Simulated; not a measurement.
## Nudged elastic band of W (part 1 of 3)

System: W (defect cell, 15 atoms in the cell).
Method: DFT PBE, scalar-relativistic, plane waves, PAW, PAW set soft_1, no spin polarisation.

It belongs to a series of runs on one base structure; here: band between the two ends. Figures and captions count atoms from 1; the log counts them from 0 in places.

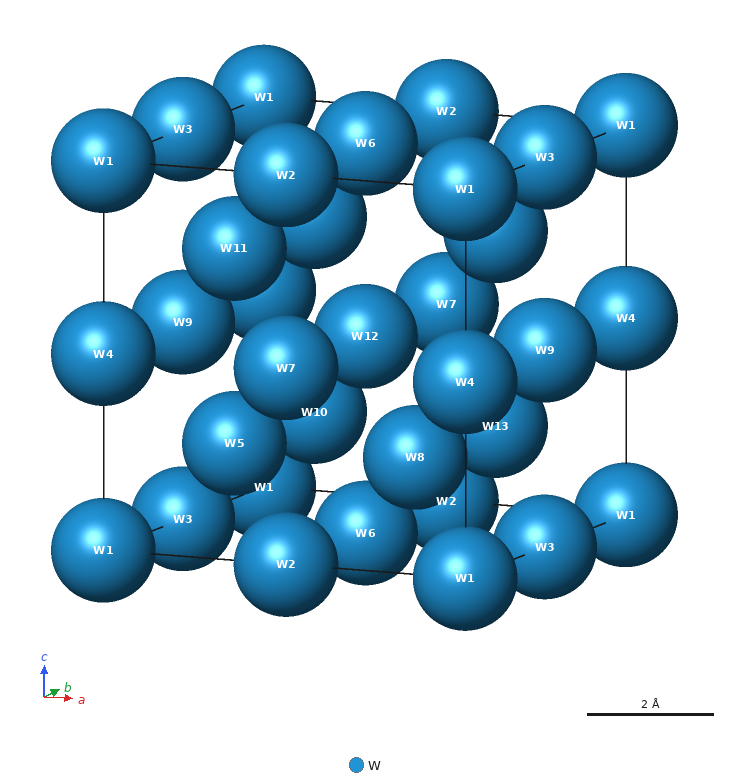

The structure as given in the input (spheres-only view of the cell of the calculation, seen slightly off an axis; atoms are numbered from 1 in the order of the input). An atom can appear more than once, as a periodic image.

Input:
```yaml
crystal:
  lattice:
    - [6.32, 0.0, 0.0]
    - [0.0, 6.32, 0.0]
    - [0.0, 0.0, 6.32]
  atoms:
    - { symbol: W, position: [-0.00278938, 0.00326794, -0.00108244] }
    - { symbol: W, position: [0.50206961, 0.00316423, -0.00106086] }
    - { symbol: W, position: [-0.00271259, 0.49842206, -0.00103576] }
    - { symbol: W, position: [-0.00271851, 0.00321813, 0.50376612] }
    - { symbol: W, position: [0.24965128, 0.25079646, 0.25132267] }
    - { symbol: W, position: [0.5021163, 0.49835466, -0.00105881] }
    - { symbol: W, position: [0.50211009, 0.00323662, 0.50379287] }
    - { symbol: W, position: [0.74964909, 0.25081703, 0.25140061] }
    - { symbol: W, position: [-0.00281683, 0.49830419, 0.50381526] }
    - { symbol: W, position: [0.2496767, 0.75079967, 0.25135133] }
    - { symbol: W, position: [0.24967192, 0.25082537, 0.75133312] }
    - { symbol: W, position: [0.50203412, 0.49844538, 0.50372811] }
    - { symbol: W, position: [0.74968302, 0.75082318, 0.25132748] }
    - { symbol: W, position: [0.24963729, 0.7508201, 0.75136054] }
    - { symbol: W, position: [0.7496625, 0.75077109, 0.75132016] }
basis:
  ecutwfc: 420.0
kpoints:
  mp_grid: { grid: [3, 3, 3] }
hamiltonian:
  xc: pbe
  pseudopotentials: { kind: paw, paw: { folder: soft_1 } }
scf:
  occupations: { method: gaussian, width: 0.15 }
  lower_state_search: "off"
neb:
  images: 3
  f_tol: 0.05
  initial_path: idpp
  max_iterations: 64
  optimiser: lbfgs
  final_atoms:
    - { symbol: W, position: [-0.24757622, 0.24757622, -0.24757622] }
    - { symbol: W, position: [0.5, 0.0, 0.0] }
    - { symbol: W, position: [0.0, 0.5, 0.0] }
    - { symbol: W, position: [0.0, 0.0, 0.5] }
    - { symbol: W, position: [0.24757622, 0.24757622, 0.24757622] }
    - { symbol: W, position: [0.5, 0.5, 0.0] }
    - { symbol: W, position: [0.5, 0.0, 0.5] }
    - { symbol: W, position: [0.75242378, 0.24757622, 0.24757622] }
    - { symbol: W, position: [0.0, 0.5, 0.5] }
    - { symbol: W, position: [0.24757622, 0.75242378, 0.24757622] }
    - { symbol: W, position: [0.24757622, 0.24757622, 0.75242378] }
    - { symbol: W, position: [0.5, 0.5, 0.5] }
    - { symbol: W, position: [0.75242378, 0.75242378, 0.24757622] }
    - { symbol: W, position: [0.24757622, 0.75242378, 0.75242378] }
    - { symbol: W, position: [0.75242378, 0.75242378, 0.75242378] }
  order_check: true
```

Hardware: 4 threads of Arm Neoverse V1, 24 GiB of memory available, shared host.

Run as:
```bash
dft run input.yaml --threads 4 --pin off --max-ram 10240MiB --backend cpu --events-out ev --progress --plain --runs-dir out
```

Output:
```
Warning: neb: disabling space-group detection — the band's intermediate images generally break the endpoint symmetry, so no spatial operation reduces the k-mesh or symmetrises the density, except that a semilocal band can use its path's symmetry ahead of convergence; time reversal is kept, so that k and −k are solved as one point where they differ and the mesh holds both, and exact exchange and, on two spinor components, a DFT+U term hold to it where the run has them: on two components no moment then forms, and a state that bears one, which a typed moment (crystal.atoms[].spin; refused beside efield: under a hybrid functional) reaches, can lie lower, under hf by electronvolts; crystal.symmetry.detect: false (a key that needs symmetry detection or time reversal refuses this as the deck is read) with time_reversal: false beside it drops time reversal too
Engine: dft, aarch64-unknown-linux-gnu
Pseudopotentials: kind: paw
Pseudopotential: W, paw, valence charge 14, recommended cutoff 420 eV (normal), [file]
Functional definition: PBE
  parameter kappa = 0.804
  parameter beta = 0.06672455060314922
  exchange = pbe_x(kappa = kappa, mu = beta*pi^2/3)
  correlation = pbe_c(beta = beta)
parallel-image band execution: 3 concurrent image workers
NEB image 0
Crystal: 15 atoms, lattice volume = 252.436 Å³
Basis set: ecut = 420 eV, 4945 PW (Γ), exchange–correlation on 90×90×90 points (8 copies of the dense FFT grid, shifted against one another)
Bands: 126, of which v1, the nominal top of the filled ones, is band 105 counted from 1 (104 counted from 0)
Symmetry: 1 space group operations
k-points: 14 of 27 (time reversal used)
Non-local potential: W, projectors of the file, l = 0: 3, l = 1: 2, l = 2: 2, l = 3: 1
PAW form: soft (Blöchl's): semilocal exchange-correlation on the pseudo side does not see the compensation charge
PAW one-centre angular grid: W, 590 points (default); XC on 64 Gauss nodes
Initial density: superposition of atomic densities (chi_scale 0.1, normalization cell)
Initial wavefunctions: pseudopotential atomic-orbital guess
Functional: x = pbe(κ = 0.804, μ = 0.2195149727645171), c = pbe(β = 0.06672455060314922)
SCF iter   1: F=—  HF=-155788.598288 eV  |F-HF|=—  |Δ(HF+E_count)|=         —  Δρ=6.15e-2  dr2=1.02e1  ethr=3.10e-3  ⟨swp⟩=4.7  Hψ=6620  notcnv=0
preconditioner: auto → Kerker (q_TF=auto, 2.646 Å⁻¹)  [metal: Δε(μ)=0.081 eV  Ē_g=5.132 eV  σ=0.150 eV  W_gap=0.30  n_scr=80 (ndim 8)  ℏωp=22.2 eV  f_vac=0.000  D(μ)=9.44/eV (n_scr^D=80)]
SCF iter   2: F=—  HF=-155786.495352 eV  |F-HF|=—  |Δ(HF+E_count)|=    2.10e0  Δρ=3.71e-2  dr2=3.81e0  ethr=3.10e-3  ⟨swp⟩=2.0  Hψ=2137  notcnv=0  defer=168
SCF iter   3: F=—  HF=-155785.407921 eV  |F-HF|=—  |Δ(HF+E_count)|=    1.09e0  Δρ=4.64e-3  dr2=1.07e-1  ethr=1.82e-3  ⟨swp⟩=3.0  Hψ=3014  notcnv=0  defer=168
SCF iter   4: F=—  HF=-155785.390317 eV  |F-HF|=—  |Δ(HF+E_count)|=   1.76e-2  Δρ=1.98e-3  dr2=2.64e-2  ethr=5.10e-5  ⟨swp⟩=2.0  Hψ=2609  notcnv=0  defer=168
SCF iter   5: F=—  HF=-155785.385337 eV  |F-HF|=—  |Δ(HF+E_count)|=   4.98e-3  Δρ=8.70e-4  dr2=3.95e-3  ethr=1.26e-5  ⟨swp⟩=2.0  Hψ=2204  notcnv=0  defer=168
SCF iter   6: F=—  HF=-155785.384788 eV  |F-HF|=—  |Δ(HF+E_count)|=   5.49e-4  Δρ=2.00e-4  dr2=1.90e-4  ethr=1.88e-6  ⟨swp⟩=2.0  Hψ=2205  notcnv=0  defer=168
SCF iter   7: F=—  HF=-155785.384846 eV  |F-HF|=—  |Δ(HF+E_count)|=   5.83e-5  Δρ=5.05e-5  dr2=8.05e-6  ethr=9.05e-8  ⟨swp⟩=2.0  Hψ=2194  notcnv=0  defer=168
SCF iter   8: F=—  HF=-155785.384698 eV  |F-HF|=—  |Δ(HF+E_count)|=   1.48e-4  Δρ=1.06e-5  dr2=2.86e-7  ethr=3.83e-9  ⟨swp⟩=2.1  Hψ=2238  notcnv=0  defer=168
SCF iter   9: F=-155785.384699 eV  HF=-155785.384699 eV  |F-HF|=3.64e-9  |Δ(HF+E_count)|=   5.53e-7  Δρ=1.87e-6  dr2=1.04e-8  ethr=4.76e-11  ⟨swp⟩=4.0  Hψ=5427  notcnv=0
SCF 1 converged in 9 iterations: F = -155785.384699 eV  dr2 = 1.04e-8
  greatest PAW one-centre occupation: 0.999 electrons in one spin orbital (limit 2), on the W atom at site 7 (counted from 0), in its partial waves of l = 0
NSCF: frozen V_eff on 14 k-points
NEB image 4
SCF iter   1: F=—  HF=-155788.598323 eV  |F-HF|=—  |Δ(HF+E_count)|=         —  Δρ=6.15e-2  dr2=1.02e1  ethr=3.10e-3  ⟨swp⟩=4.7  Hψ=6613  notcnv=0
preconditioner: auto → Kerker (q_TF=auto, 2.646 Å⁻¹)  [metal: Δε(μ)=0.080 eV  Ē_g=5.132 eV  σ=0.150 eV  W_gap=0.30  n_scr=80 (ndim 8)  ℏωp=22.2 eV  f_vac=0.000  D(μ)=9.44/eV (n_scr^D=80)]
SCF iter   2: F=—  HF=-155786.495021 eV  |F-HF|=—  |Δ(HF+E_count)|=    2.10e0  Δρ=3.71e-2  dr2=3.82e0  ethr=3.10e-3  ⟨swp⟩=2.0  Hψ=2137  notcnv=0  defer=168
SCF iter   3: F=—  HF=-155785.408098 eV  |F-HF|=—  |Δ(HF+E_count)|=    1.09e0  Δρ=4.66e-3  dr2=1.07e-1  ethr=1.82e-3  ⟨swp⟩=3.0  Hψ=3014  notcnv=0  defer=168
SCF iter   4: F=—  HF=-155785.390478 eV  |F-HF|=—  |Δ(HF+E_count)|=   1.76e-2  Δρ=2.00e-3  dr2=2.67e-2  ethr=5.11e-5  ⟨swp⟩=2.0  Hψ=2611  notcnv=0  defer=168
SCF iter   5: F=—  HF=-155785.385393 eV  |F-HF|=—  |Δ(HF+E_count)|=   5.09e-3  Δρ=8.66e-4  dr2=3.95e-3  ethr=1.27e-5  ⟨swp⟩=2.0  Hψ=2204  notcnv=0  defer=168
SCF iter   6: F=—  HF=-155785.384856 eV  |F-HF|=—  |Δ(HF+E_count)|=   5.37e-4  Δρ=2.00e-4  dr2=1.92e-4  ethr=1.88e-6  ⟨swp⟩=2.0  Hψ=2205  notcnv=0  defer=168
SCF iter   7: F=—  HF=-155785.384908 eV  |F-HF|=—  |Δ(HF+E_count)|=   5.23e-5  Δρ=5.06e-5  dr2=8.13e-6  ethr=9.14e-8  ⟨swp⟩=2.0  Hψ=2194  notcnv=0  defer=168
SCF iter   8: F=—  HF=-155785.384709 eV  |F-HF|=—  |Δ(HF+E_count)|=   1.99e-4  Δρ=1.07e-5  dr2=2.87e-7  ethr=3.87e-9  ⟨swp⟩=2.1  Hψ=2238  notcnv=0  defer=168
SCF iter   9: F=-155785.384710 eV  HF=-155785.384710 eV  |F-HF|=3.61e-9  |Δ(HF+E_count)|=   5.55e-7  Δρ=1.86e-6  dr2=1.04e-8  ethr=4.76e-11  ⟨swp⟩=4.0  Hψ=5427  notcnv=0
SCF 2 converged in 9 iterations: F = -155785.384710 eV  dr2 = 1.04e-8
  greatest PAW one-centre occupation: 0.999 electrons in one spin orbital (limit 2), on the W atom at site 1 (counted from 0), in its partial waves of l = 0
NSCF: frozen V_eff on 14 k-points
NEB end point (image 0): max|allowed force component| = 9.674e-3 eV/Å (the criterion of neb.relax_end_points is 1.000e-2)
NEB end point (image 4): max|allowed force component| = 4.743e-3 eV/Å (the criterion of neb.relax_end_points is 1.000e-2)
NEB image 1
SCF iter   1: F=—  HF=-155787.339924 eV  |F-HF|=—  |Δ(HF+E_count)|=         —  Δρ=6.20e-2  dr2=1.08e1  ethr=3.10e-3  ⟨swp⟩=4.5  Hψ=6618  notcnv=0
preconditioner: auto → Kerker (q_TF=auto, 2.646 Å⁻¹)  [metal: Δε(μ)=0.032 eV  Ē_g=5.075 eV  σ=0.150 eV  W_gap=0.12  n_scr=80 (ndim 8)  ℏωp=22.2 eV  f_vac=0.000  D(μ)=8.05/eV (n_scr^D=56)]
SCF iter   2: F=—  HF=-155785.176212 eV  |F-HF|=—  |Δ(HF+E_count)|=    2.16e0  Δρ=3.74e-2  dr2=3.96e0  ethr=3.10e-3  ⟨swp⟩=2.0  Hψ=2147  notcnv=0  defer=150
SCF iter   3: F=—  HF=-155784.061135 eV  |F-HF|=—  |Δ(HF+E_count)|=    1.12e0  Δρ=4.50e-3  dr2=8.54e-2  ethr=1.89e-3  ⟨swp⟩=3.1  Hψ=3234  notcnv=0  defer=150
SCF iter   4: F=—  HF=-155784.047342 eV  |F-HF|=—  |Δ(HF+E_count)|=   1.38e-2  Δρ=1.65e-3  dr2=1.80e-2  ethr=4.07e-5  ⟨swp⟩=2.0  Hψ=2815  notcnv=0  defer=147
SCF iter   5: F=—  HF=-155784.043933 eV  |F-HF|=—  |Δ(HF+E_count)|=   3.41e-3  Δρ=6.69e-4  dr2=2.50e-3  ethr=8.57e-6  ⟨swp⟩=2.0  Hψ=2242  notcnv=0  defer=147
SCF iter   6: F=—  HF=-155784.043550 eV  |F-HF|=—  |Δ(HF+E_count)|=   3.83e-4  Δρ=1.64e-4  dr2=1.46e-4  ethr=1.19e-6  ⟨swp⟩=2.0  Hψ=2217  notcnv=0  defer=147
[...]
NEB image 2
preconditioner: auto → Kerker (q_TF=auto, 2.646 Å⁻¹)  [metal: Δε(μ)=0.065 eV  Ē_g=5.083 eV  σ=0.150 eV  W_gap=0.24  n_scr=80 (ndim 8)  ℏωp=22.2 eV  f_vac=0.000  D(μ)=8.80/eV (n_scr^D=80)]
NEB image 3
preconditioner: auto → Kerker (q_TF=auto, 2.646 Å⁻¹)  [metal: Δε(μ)=0.002 eV  Ē_g=5.075 eV  σ=0.150 eV  W_gap=0.01  n_scr=80 (ndim 8)  ℏωp=22.2 eV  f_vac=0.000  D(μ)=7.98/eV (n_scr^D=56)]
  greatest PAW one-centre occupation: 0.999 electrons in one spin orbital (limit 2), on the W atom at site 2 (counted from 0), in its partial waves of l = 0
NEB iter   1: max|band force component| = 2.886e0 eV/Å  barrier→ = 1.9361 eV  barrier← = 1.9362 eV  Δτ_max = 0.0522 Å  (44 SCF iters)
NEB image 1
Initial density: handed on by an earlier stage of this run
Initial wavefunctions: those handed on with the density
preconditioner: auto → Kerker (q_TF=auto, 2.646 Å⁻¹)  [metal: Δε(μ)=0.019 eV  Ē_g=4.845 eV  σ=0.150 eV  W_gap=0.07  n_scr=80 (ndim 8)  ℏωp=22.2 eV  f_vac=0.000  D(μ)=8.70/eV (n_scr^D=80)]
NEB image 2
preconditioner: auto → Kerker (q_TF=auto, 2.646 Å⁻¹)  [metal: Δε(μ)=0.031 eV  Ē_g=4.842 eV  σ=0.150 eV  W_gap=0.12  n_scr=80 (ndim 8)  ℏωp=22.2 eV  f_vac=0.000  D(μ)=10.79/eV (n_scr^D=80)]
NEB image 3
preconditioner: auto → Kerker (q_TF=auto, 2.646 Å⁻¹)  [metal: Δε(μ)=0.035 eV  Ē_g=4.846 eV  σ=0.150 eV  W_gap=0.13  n_scr=80 (ndim 8)  ℏωp=22.2 eV  f_vac=0.000  D(μ)=8.56/eV (n_scr^D=80)]
NEB iter   2: max|band force component| = 1.829e0 eV/Å  barrier→ = 1.7092 eV  barrier← = 1.7092 eV  Δτ_max = 0.1058 Å  (18 SCF iters)
[... from here on the SCF iterations and repeated set-up lines of each step are left out, up to the last step ...]
NEB image 1
NEB image 2
NEB image 3
NEB iter   3: max|band force component| = 3.046e-1 eV/Å  barrier→ = 1.5312 eV  barrier← = 1.5312 eV  CI = image 2  Δτ_max = 0.0046 Å  (20 SCF iters)
NEB image 1
NEB image 2
NEB image 3
NEB iter   4: max|band force component| = 2.239e-1 eV/Å  barrier→ = 1.5259 eV  barrier← = 1.5259 eV  CI = image 2  Δτ_max = 0.0363 Å  (18 SCF iters)
NEB image 1
NEB image 2
NEB image 3
NEB iter   5: max|band force component| = 5.542e-2 eV/Å  barrier→ = 1.5119 eV  barrier← = 1.5120 eV  CI = image 2  Δτ_max = 0.0079 Å  (18 SCF iters)
NEB image 1
NEB image 2
NEB image 3
NEB iter   6: max|band force component| = 5.701e-2 eV/Å  barrier→ = 1.5117 eV  barrier← = 1.5117 eV  CI = image 2  Δτ_max = 0.0009 Å  (18 SCF iters)
NEB image 1
NEB image 2
NEB image 3
NEB image 1
NEB image 3
NEB image 2
NEB image 2, as the band closes
NEB point 1 about image 2
NEB point 2 about image 2
NEB point 3 about image 2
NEB point 4 about image 2
NEB point 5 about image 2
NEB point 6 about image 2
NEB point 7 about image 2
NEB point 8 about image 2
NEB point 9 about image 2
NEB point 10 about image 2
NEB point 11 about image 2
NEB point 12 about image 2
NEB point 13 about image 2
NEB point 14 about image 2
NEB point 15 about image 2
NEB point 16 about image 2
NEB point 17 about image 2
NEB point 18 about image 2
NEB point 19 about image 2
NEB point 20 about image 2
NEB point 21 about image 2
NEB point 22 about image 2
NEB point between images 0 and 1
NEB point between images 1 and 2
NEB point between images 2 and 3
NEB point between images 3 and 4
NEB point between images 0 and 1
NEB point between images 0 and 1
NEB point between images 1 and 2
NEB point between images 1 and 2
NEB point between images 2 and 3
NEB point between images 2 and 3
NEB point between images 3 and 4
NEB point between images 3 and 4
NEB point between images 1 and 2
NEB point between images 1 and 2
NEB point between images 1 and 2
NEB point between images 1 and 2
NEB point between images 2 and 3
NEB point between images 2 and 3
NEB point between images 2 and 3
NEB point between images 2 and 3
NEB point between images 1 and 2
NEB point between images 2 and 3
NEB point between images 1 and 2
NEB point between images 1 and 2
NEB point between images 1 and 2
NEB point between images 1 and 2
NEB point between images 2 and 3
NEB point between images 2 and 3
NEB point between images 2 and 3
NEB point between images 1 and 2
NEB point between images 1 and 2
NEB point between images 2 and 3
NEB point between images 2 and 3
NEB point between images 2 and 3
NEB point between images 2 and 3
NEB point between images 1 and 2
NEB point between images 1 and 2
NEB iter   7: max|band force component| = 2.974e-2 eV/Å  barrier→ = 1.5116 eV  barrier← = 1.5116 eV  CI = image 2  CI's point: a minimum  an image goes back on the path  Δτ_max = 0.3416 Å  (453 SCF iters)
NEB image 1
NEB iter   8: max|band force component| = 9.607e-1 eV/Å  barrier→ = 1.5403 eV  barrier← = 1.5403 eV  CI = image 1  Δτ_max = 0.0234 Å  (7 SCF iters)
NEB image 1
NEB image 2
NEB image 3
NEB iter   9: max|band force component| = 8.230e-1 eV/Å  barrier→ = 1.5403 eV  barrier← = 1.5403 eV  CI = image 1  Δτ_max = 0.1836 Å  (18 SCF iters)
NEB image 1
NEB image 2
NEB image 3
NEB iter  10: max|band force component| = 2.363e-1 eV/Å  barrier→ = 1.5405 eV  barrier← = 1.5405 eV  CI = image 1  Δτ_max = 0.0479 Å  (18 SCF iters)
NEB image 1
NEB image 2
NEB image 3
NEB iter  11: max|band force component| = 1.267e0 eV/Å  barrier→ = 1.5424 eV  barrier← = 1.5424 eV  CI = image 2  Δτ_max = 0.0313 Å  (18 SCF iters)
NEB image 1
NEB image 2
NEB image 3
NEB iter  12: max|band force component| = 1.089e0 eV/Å  barrier→ = 1.5406 eV  barrier← = 1.5406 eV  CI = image 2  Δτ_max = 0.2000 Å  (18 SCF iters)
NEB image 1
NEB image 2
NEB image 3
```

Timing: the PBE path search behind this (15 atoms in its input) took 45 min on 4 threads of Arm Neoverse V1. The machine was shared, and the program was a development build.
